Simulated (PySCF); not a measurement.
## Re⁵⁶⁺: atomic calculation

System: Re⁵⁶⁺, configuration 1s2 2s2 2p6 3s2 3p6 3d1, multiplicity 2.
Method: unrestricted LDA, even-tempered 19s12p8d4f3g3h, non-relativistic, point nucleus (PySCF).

## Input
```python
from pyscf import gto, scf, dft, mp, cc
mol = gto.M(atom="Re 0 0 0", charge=56, spin=1, symmetry="D2h",
            basis=gto.etbs([(0, 19, 14, 2.2), (1, 12, 18, 2.2), (2, 8, 18, 2.2), (3, 4, 64, 2.4), (4, 3, 96, 2.4), (5, 3, 140, 2.4)]))
mf = dft.UKS(mol, xc="LDA,VWN")
mf.irrep_nelec = {'Ag': (3, 3), 'B1g': (1, 0), 'B1u': (2, 2), 'B2u': (2, 2), 'B3u': (2, 2)}
mf.kernel()
```

The script is an equivalent of what the driver set up; the driver started from orbitals of its own, so the log can be shorter than this script's would be, and it computed the properties (radii, ⟨L²⟩, response) afterwards. It held the occupations shell by shell, which the script's counts by irreducible representation don't always enforce.

The run was one of a batch that the task file lists, launched with:
```bash
OMP_NUM_THREADS=2 python <driver script> TASK.json OUT
```

## Log (extracts)
```
damping factor = 0
level_shift factor = 0
DIIS = <class 'pyscf.scf.diis.CDIIS'>
diis_start_cycle = 1
diis_space = 10
diis_damp = 0
SCF conv_tol = 1e-09
SCF conv_tol_grad = None
number electrons alpha = 10  beta = 9
XC functionals = LDA,VWN
    P. A. M. Dirac.,  Math. Proc. Cambridge Philos. Soc. 26, 376 (1930)
    F. Bloch.,  Z. Phys. 57, 545 (1929)
    S. H. Vosko, L. Wilk, and M. Nusair.,  Can. J. Phys. 58, 1200 (1980)
cycle= 1 E= -12649.9295556136  delta_E= -0.0242  |g|= 0.0739  |ddm|= 0.0499
cycle= 2 E= -12649.9295947948  delta_E= -3.92e-05  |g|= 0.00484  |ddm|= 0.00206
cycle= 3 E= -12649.9295950464  delta_E= -2.52e-07  |g|= 9.28e-05  |ddm|= 0.000158
cycle= 4 E= -12649.9295950465  delta_E= -1.02e-10  |g|= 1.72e-06  |ddm|= 3.31e-06
converged SCF energy = -12649.9295950465  <S^2> = 0.75007231  2S+1 = 2.0000723
```

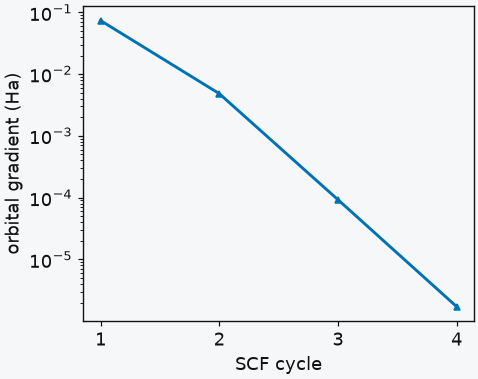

Convergence: orbital gradient against the SCF cycle. The residual falls at every step. It goes from 0.074 to 1.7×10⁻⁶ in 4 steps.

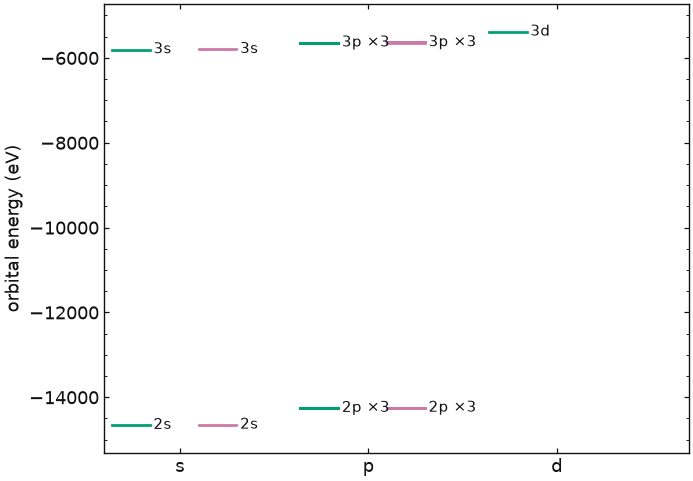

Orbital energies of the mean field, from the top down to −14.66 keV, by angular momentum, α spin at the left of each column and β at the right; ×n counts the orbitals under one label. Empty levels that the record names by l alone aren't drawn. The highest filled orbital is 3d α at −5388 eV, the lowest empty one d α at −5392 eV.

## Key numbers

```tsv
quantity	value
outcome	converged
total energy	−12649.9296 hartree
kinetic energy	12648.1944 hartree
⟨S²⟩	0.750
⟨L²⟩	6.00
SCF iterations	4
hardware	2 threads of Arm Neoverse N1, 15 GiB of memory available, shared host
wall time	2.3 s (CPU time 4.3 s)
```

## Notes

The driver held the occupations shell by shell, and empty d levels lie below the filled 3d. Relativity is left out, which matters for an atom this heavy.
